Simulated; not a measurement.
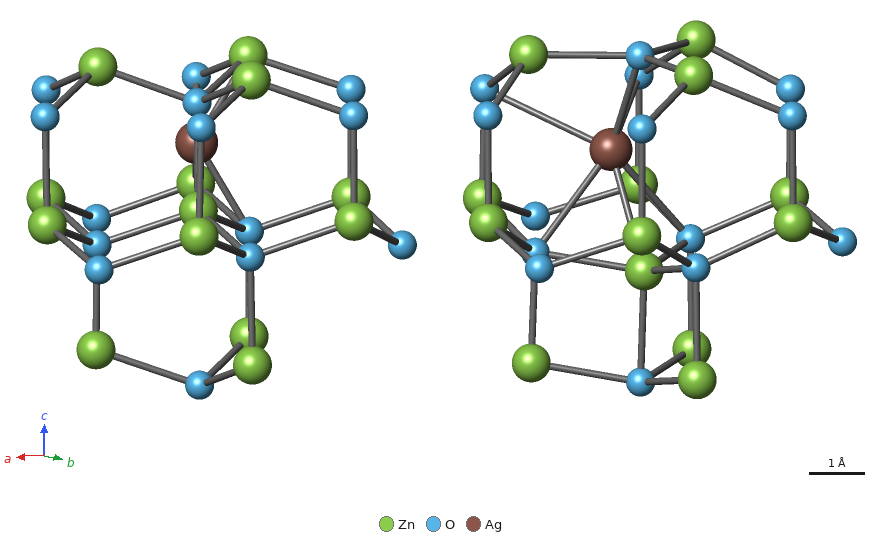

Two geometries of a defect cell of composition Zn48O48Ag, drawn at one scale. One is the start of a relaxation, the other its converged end. The picture is a ball-and-stick view of the atoms within 4.2 Å of the atom that moves most (axes of the cell of the calculation (origin shifted)), seen from a free direction.

Computed with DFT, PBEsol, PAW, plane waves. Set-up: plane-wave cutoff 420 eV; k-point mesh 1 × 1 × 1; mesh shifted by (0.25, 0.25, 0.25); collinear spin; atoms relaxed in a fixed cell; force threshold 0.03 eV/Å; at most 80 steps.

**Which of the two is the end point?**

The right one is the relaxed one. The energy falls by 11.083 eV per cell of the calculation in 10 geometry steps. The largest force component goes from 15 to 0.026 eV/Å. The atom that moves furthest is a Zn atom (1.11 Å roughly along −c). Largest moves by element: Zn 1.11 Å, O 0.87 Å, Ag 0.86 Å. The cell stays as it was. Near-neighbour distances that change, for instance: O–Zn 1.998 → 3.964 Å, O–Zn 3.229 → 2.074 Å, Ag–Zn 1.911 → 2.660 Å, Ag–Zn 1.861 → 2.602 Å. New bonds form, among them: O–Zn (3.23 → 2.07 Å). Bond angles that change, for instance: Zn–Ag–O 63.1° → 121.6°, Zn–Ag–O 179.1° → 132.0°, O–Zn–Ag 150.1° → 110.3°. The program noted that the starting moments weren't kept. The run took 15 s on 1 × NVIDIA GB200 with 8 threads of Arm Neoverse-V2, peak memory 2.2 GiB.
